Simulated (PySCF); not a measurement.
# CH₆Si (charge +1): geometry relaxation (part 2 of 2)

Continued. System: CH₆Si, charge +1, multiplicity 2. Method: HF/3-21G, UHF (PySCF 2.14.0). The atoms were displaced at random from an optimised geometry. The geometry is that of the parent species in another charge or spin state.

Geometry of the input (Å):
```
C  -0.2142  0.2418  -0.9642
Si 0.1687  -0.2129  0.8715
H  -1.2235  0.0987  -1.1713
H  0.4242  -0.4159  -1.6374
H  0.0941  1.2970  -1.1512
H  -0.6438  0.6235  1.7585
H  1.6111  -0.0414  1.1477
H  -0.2218  -1.6420  1.1196
```

```
Step    6 : Displace = 8.104e-04/1.176e-03 (rms/max) Trust = 3.000e-01 (=) Grad = 3.466e-05/6.493e-05 (rms/max) E (change) = -328.1806607518 (-5.146e-07) Quality = 0.980
Hessian Eigenvalues: 2.29969e-02 3.49961e-02 5.00000e-02 ... 3.08753e-01 3.39402e-01 4.31197e-01
Converged! =D

converged: True
C          -0.21915007        0.28255420       -1.15154482
Si          0.21638056       -0.29385384        1.13866464
H          -1.27802196        0.08496382       -1.16166781
H           0.43428089       -0.43673628       -1.61651805
H           0.10352287        1.30963691       -1.11435439
H          -0.68109830        0.70136914        1.72994726
H           1.65400281       -0.01508568        1.10463140
H          -0.23518081       -1.68412828        1.04409377

WARN: HOMO -0.229725069552674 >= LUMO -0.229725069552674

converged SCF energy = -328.180660751809  <S^2> = 0.75595699  2S+1 = 2.0059481
Final energy -328.18066075180917
Mode                                 0                   1                   2
Irrep
Freq [cm^-1]                      123.3804            306.0620            450.6818
Reduced mass [au]                   1.0080              5.2205              1.0229
Force const [Dyne/A]                0.0090              0.2881              0.1224
Char temp [K]                     177.5169            440.3550            648.4308
Normal mode                   x     y     z       x     y     z       x     y     z
       0   C                -0.00  0.00 -0.00   -0.04  0.05 -0.20    0.02 -0.00 -0.00
       1  Si                 0.00 -0.00  0.00    0.02 -0.03  0.10   -0.02  0.00  0.00
       2   H                 0.08 -0.44 -0.13   -0.04  0.05 -0.19    0.01  0.08 -0.35
       3   H                 0.35  0.31  0.01   -0.04  0.05 -0.19    0.12 -0.06  0.23
       4   H                -0.43  0.13  0.11   -0.04  0.05 -0.19    0.09 -0.03  0.07
       5   H                 0.25  0.22  0.01    0.01 -0.01  0.06    0.15 -0.12  0.47
       6   H                 0.06 -0.32 -0.09    0.01 -0.01  0.06   -0.07  0.16 -0.66
       7   H                -0.31  0.10  0.08    0.01 -0.02  0.06    0.10 -0.05  0.15
Mode                                 3                   4                   5
Irrep
Freq [cm^-1]                      450.9641            537.8631            538.5004
Reduced mass [au]                   1.0230              1.0934              1.0931
Force const [Dyne/A]                0.1226              0.1864              0.1868
Char temp [K]                     648.8370            773.8652            774.7821
Normal mode                   x     y     z       x     y     z       x     y     z
       0   C                 0.00  0.02  0.00   -0.06 -0.03  0.00    0.03 -0.06 -0.02
       1  Si                -0.00 -0.02 -0.00    0.03  0.01 -0.00   -0.01  0.02  0.01
       2   H                -0.01  0.10 -0.08   -0.09  0.17 -0.65    0.02 -0.03  0.17
       3   H                -0.04  0.13 -0.22    0.05 -0.04  0.17   -0.14  0.19 -0.63
       4   H                 0.07 -0.02  0.35    0.11 -0.10  0.47    0.09 -0.09  0.48
       5   H                -0.08  0.18 -0.46   -0.01  0.03 -0.09    0.07 -0.08  0.30
       6   H                -0.03  0.11 -0.17    0.05 -0.08  0.31   -0.01  0.03 -0.08
       7   H                 0.13 -0.11  0.67   -0.04  0.05 -0.23   -0.05  0.05 -0.23
Mode                                 6                   7                   8
Irrep
Freq [cm^-1]                      883.6376            968.2879            968.4861
Reduced mass [au]                   1.0878              1.0560              1.0560
Force const [Dyne/A]                0.5004              0.5833              0.5836
Char temp [K]                    1271.3578           1393.1508           1393.4359
Normal mode                   x     y     z       x     y     z       x     y     z
       0   C                 0.00 -0.00  0.02   -0.00 -0.00  0.00   -0.00  0.00  0.00
       1  Si                 0.01 -0.01  0.05    0.04  0.00 -0.01    0.00 -0.04 -0.01
       2   H                 0.01 -0.00  0.00   -0.00  0.00 -0.02   -0.00  0.00  0.00
       3   H                -0.00  0.00  0.01    0.00 -0.00  0.01    0.00 -0.00  0.01
       4   H                -0.00 -0.01  0.00    0.00 -0.00  0.01   -0.00  0.00 -0.02
       5   H                -0.14  0.17 -0.51   -0.45 -0.44  0.03    0.39  0.28  0.07
       6   H                -0.04  0.15 -0.53    0.00  0.12 -0.06   -0.14  0.74  0.22
       7   H                -0.12  0.08 -0.53   -0.66  0.21  0.21   -0.31  0.07 -0.00
Mode                                 9                  10                  11
Irrep
Freq [cm^-1]                     1229.1289           1523.4059           1523.5963
Reduced mass [au]                   1.2147              1.0986              1.0986
Force const [Dyne/A]                1.0812              1.5022              1.5025
Char temp [K]                    1768.4428           2191.8419           2192.1158
Normal mode                   x     y     z       x     y     z       x     y     z
       0   C                -0.02  0.03 -0.12    0.08  0.01 -0.01   -0.01  0.08  0.02
       1  Si                -0.00  0.00 -0.00   -0.00 -0.00  0.00    0.00 -0.00 -0.00
       2   H                 0.01 -0.14  0.50    0.06  0.10 -0.08    0.14 -0.72 -0.22
       3   H                 0.14 -0.18  0.46   -0.43 -0.46  0.02   -0.39 -0.22 -0.06
       4   H                 0.12 -0.05  0.50   -0.62  0.22  0.21    0.34 -0.03  0.01
       5   H                -0.00  0.00 -0.01    0.00  0.00  0.01   -0.00  0.00 -0.01
       6   H                -0.00  0.00 -0.01   -0.00  0.00 -0.01   -0.00  0.00 -0.00
       7   H                -0.00  0.00 -0.01    0.00 -0.00  0.00    0.00 -0.00  0.01
Mode                                12                  13                  14
Irrep
Freq [cm^-1]                     2376.4955           2431.9606           2432.1267
Reduced mass [au]                   1.0090              1.0577              1.0576
Force const [Dyne/A]                3.3575              3.6856              3.6861
Char temp [K]                    3419.2479           3499.0498           3499.2889
Normal mode                   x     y     z       x     y     z       x     y     z
       0   C                 0.00 -0.00  0.00    0.00  0.00  0.00    0.00 -0.00 -0.00
       1  Si                 0.00 -0.00  0.01   -0.03 -0.03 -0.00   -0.03  0.03  0.01
       2   H                -0.00 -0.00 -0.00   -0.00 -0.00 -0.00   -0.00  0.00 -0.00
       3   H                 0.00 -0.00 -0.00   -0.00 -0.00 -0.00   -0.00  0.00  0.00
       4   H                 0.00  0.00 -0.00   -0.00 -0.00  0.00   -0.00  0.00 -0.00
       5   H                 0.35 -0.39 -0.23   -0.08  0.06  0.04    0.48 -0.54 -0.32
       6   H                -0.56 -0.11  0.02    0.62  0.11 -0.02    0.47  0.10 -0.01
       7   H                 0.18  0.55  0.04    0.22  0.70  0.05   -0.10 -0.28 -0.02
Mode                                15                  16                  17
Irrep
Freq [cm^-1]                     3212.4882           3385.1529           3385.7234
Reduced mass [au]                   1.0116              1.1166              1.1166
Force const [Dyne/A]                6.1507              7.5390              7.5416
Char temp [K]                    4622.0552           4870.4813           4871.3021
Normal mode                   x     y     z       x     y     z       x     y     z
       0   C                 0.00 -0.00  0.02    0.05 -0.07 -0.03    0.08  0.05 -0.00
       1  Si                 0.00 -0.00  0.00    0.00 -0.00 -0.00    0.00  0.00 -0.00
       2   H                -0.56 -0.11  0.00   -0.29 -0.06 -0.01   -0.70 -0.13 -0.01
       3   H                 0.35 -0.39 -0.24   -0.46  0.51  0.33   -0.05  0.07  0.04
       4   H                 0.17  0.55  0.03    0.15  0.44  0.01   -0.18 -0.59 -0.02
       5   H                -0.00  0.00 -0.00   -0.00  0.00 -0.00   -0.00 -0.00 -0.00
       6   H                 0.00  0.00 -0.00   -0.00  0.00  0.00   -0.00 -0.00  0.00
       7   H                -0.00 -0.00 -0.00    0.00  0.00  0.00   -0.00 -0.00 -0.00
temperature 298.1500 [K]
pressure 101325.00 [Pa]
Rotational constants [GHz] 51.31991 7.68148 7.68126
Symmetry number 1
Zero-point energy (ZPE) 0.06089 [Eh]   159868.593 [J/mol]
                           tot       elec      trans        rot        vib
Entropy [J/mol/K]       286.832      5.763    156.534     92.839     31.695
Cv [J/mol/K]             68.130      0.000     12.472     12.472     43.187
Cp [J/mol/K]             76.445      0.000     20.786     12.472     43.187
Internal energy [J/mol]                      3718.434   3718.434 165616.288
Internal energy [Eh]   -328.11475  -328.18066
Enthalpy [J/mol]                             6197.391   3718.434 165616.288
Enthalpy [Eh]          -328.11380
Gibbs free energy [J/mol]                  -40473.350 -23961.565 156166.312
Gibbs free energy [Eh] -328.14638
```

**Trajectory as extended XYZ (Å, eV, eV/Å), 7 frames, from step=0 to step=6**
```
8
Properties=species:S:1:pos:R:3:forces:R:3 step=0 energy=-8928.87100
C    -0.2142    0.2418   -0.9642    1.8677   1.6768  -6.6353
Si    0.1687   -0.2129    0.8715    1.1738  -1.9873   5.3100
H    -1.2235    0.0987   -1.1713   -1.9843  -0.4951   0.5584
H     0.4242   -0.4159   -1.6374   -0.5153   0.2468   1.7066
H     0.0941    1.2970   -1.1512   -0.1295  -0.6535   1.2055
H    -0.6438    0.6235    1.7585   -0.3515   0.5928  -0.5383
H     1.6111   -0.0414    1.1477   -0.0176   0.2561  -0.7211
H    -0.2218   -1.6420    1.1196   -0.0432   0.3634  -0.8858
8
Properties=species:S:1:pos:R:3:forces:R:3 step=1 energy=-8930.02310
C    -0.2112    0.2545   -1.0368   -0.2520   0.5039  -2.0009
Si    0.1983   -0.2510    0.9807    0.2547  -0.5078   2.0618
H    -1.2794    0.0729   -1.1254    0.2658   0.0188   0.1956
H     0.4460   -0.4516   -1.5391   -0.1386   0.0439   0.2206
H     0.1156    1.2918   -1.0518   -0.1176  -0.2083   0.1675
H    -0.6859    0.7036    1.6788    0.0839  -0.0147  -0.2500
H     1.6478   -0.0133    1.0687   -0.0978   0.0657  -0.2000
H    -0.2363   -1.6580    0.9982    0.0017   0.0986  -0.1947
8
Properties=species:S:1:pos:R:3:forces:R:3 step=2 energy=-8930.19427
C    -0.2080    0.2635   -1.0742   -0.2871   0.1211  -0.4808
Si    0.2074   -0.2769    1.0678    0.0701  -0.0999   0.4475
H    -1.2699    0.0705   -1.1013    0.0662   0.0188  -0.0447
H     0.4460   -0.4585   -1.5282    0.0713  -0.0483  -0.1427
H     0.1133    1.2891   -1.0316    0.0329   0.0943  -0.0830
H    -0.6922    0.7231    1.6438   -0.0028  -0.0081   0.1194
H     1.6433    0.0022    1.0319    0.0464  -0.0167   0.0873
H    -0.2450   -1.6642    0.9650    0.0030  -0.0611   0.0971
8
Properties=species:S:1:pos:R:3:forces:R:3 step=3 energy=-8930.24182
C    -0.2141    0.2756   -1.1231   -0.1354   0.0318  -0.1772
Si    0.2102   -0.2859    1.1023    0.0657  -0.0530   0.2530
H    -1.2736    0.0824   -1.1449   -0.0186  -0.0152   0.0018
H     0.4368   -0.4457   -1.5851    0.0591  -0.0189  -0.0495
H     0.1038    1.3025   -1.0844    0.0576   0.0629  -0.0230
H    -0.6806    0.7077    1.7027   -0.0360   0.0188   0.0128
H     1.6477   -0.0105    1.0845    0.0291   0.0043  -0.0119
H    -0.2355   -1.6773    1.0211   -0.0215  -0.0307  -0.0060
8
Properties=species:S:1:pos:R:3:forces:R:3 step=4 energy=-8930.25012
C    -0.2176    0.2804   -1.1431   -0.0061   0.0184  -0.0600
Si    0.2143   -0.2925    1.1310    0.0211  -0.0049   0.0404
H    -1.2767    0.0844   -1.1575   -0.0048  -0.0058   0.0031
H     0.4355   -0.4404   -1.6078   -0.0075   0.0290   0.0071
H     0.1036    1.3087   -1.1054    0.0087  -0.0276  -0.0084
H    -0.6814    0.7051    1.7225    0.0015  -0.0173   0.0016
H     1.6525   -0.0128    1.0969   -0.0129  -0.0076   0.0065
H    -0.2356   -1.6841    1.0366    0.0000   0.0158   0.0098
8
Properties=species:S:1:pos:R:3:forces:R:3 step=5 energy=-8930.25070
C    -0.2190    0.2824   -1.1509   -0.0153   0.0025   0.0027
Si    0.2160   -0.2938    1.1378    0.0058   0.0048   0.0053
H    -1.2779    0.0850   -1.1620    0.0017  -0.0004   0.0018
H     0.4342   -0.4368   -1.6153    0.0096  -0.0087  -0.0078
H     0.1035    1.3092   -1.1135    0.0039   0.0079  -0.0011
H    -0.6807    0.7016    1.7296   -0.0051   0.0007   0.0004
H     1.6534   -0.0150    1.1040    0.0040  -0.0001  -0.0009
H    -0.2349   -1.6839    1.0436   -0.0045  -0.0069  -0.0004
8
Properties=species:S:1:pos:R:3:forces:R:3 step=6 energy=-8930.25072
C    -0.2192    0.2826   -1.1515    0.0021  -0.0016   0.0000
Si    0.2164   -0.2939    1.1387    0.0008  -0.0003  -0.0006
H    -1.2780    0.0850   -1.1617    0.0004  -0.0003   0.0009
H     0.4343   -0.4367   -1.6165   -0.0021   0.0026   0.0005
H     0.1035    1.3096   -1.1144    0.0002  -0.0006  -0.0008
H    -0.6811    0.7014    1.7299   -0.0010  -0.0007  -0.0004
H     1.6540   -0.0151    1.1046   -0.0004  -0.0005  -0.0001
H    -0.2352   -1.6841    1.0441   -0.0001   0.0013   0.0004
```

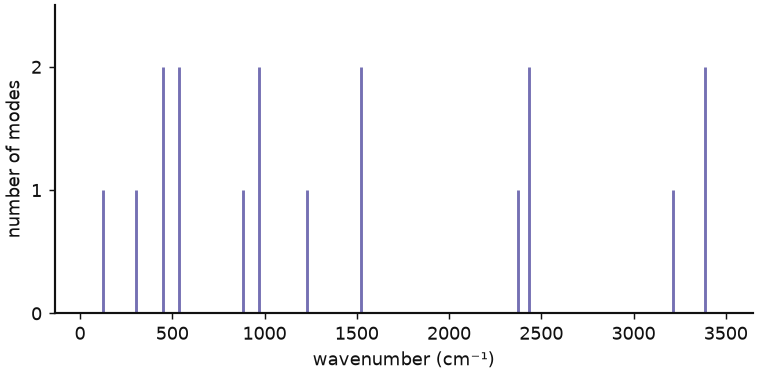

Harmonic vibrational wavenumbers from the force constants; neighbouring modes closer than 15 cm⁻¹ are counted in one stick. 18 modes from 123 to 3386 cm⁻¹, none imaginary.

**Summary**

- outcome: converged
- total energy: −328.180661 hartree
- basis functions: 34
- ⟨S²⟩: 0.756
- zero-point energy: 0.060891 hartree
- wavenumbers, lowest and highest: 123 and 3386 cm⁻¹
- wall time: 7.5 s
- peak memory: 0.14 GiB

Also noted for this run: dipole of an ion depends on the origin; symmetry number missed.

Hardware: one thread of Arm Neoverse N1. The host was shared with other jobs.
